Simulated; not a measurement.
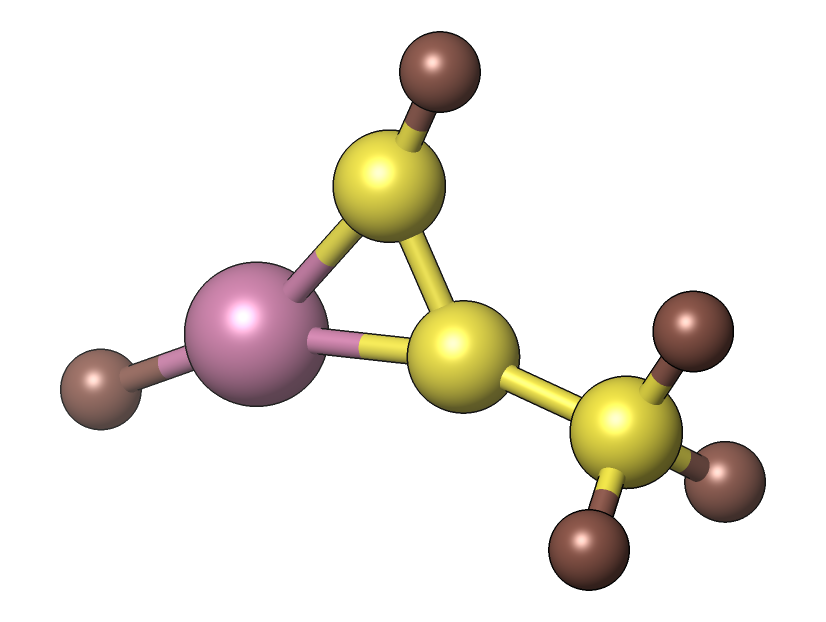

Colours: carbon yellow, aluminium pink, hydrogen brown.

The geometry was computed by an optimisation with PBE0-D4/def2-TZVP. No frequency run is at hand to confirm it as a minimum.

What is the molecular formula?

C₃H₅Al, 9 atoms: 3 carbon, 5 hydrogen and 1 aluminium.

How many atoms are distinct by symmetry?

8: 1 C, 1 C, 1 C, 1 Al, 2 H, 1 H, 1 H, 1 H.

Which point group does it belong to?

Cs.

How many bonds of each kind are drawn?

4 C–H, 2 C–C, 2 C–Al, 1 Al–H. Sticks follow a distance rule.

Timing: a run of the PBE0-D4/def2-TZVP calculation behind this (9 atoms in its input) needed 16 s on 2 threads of Intel Xeon Platinum 8488C. The host was shared, and the program was a development build.
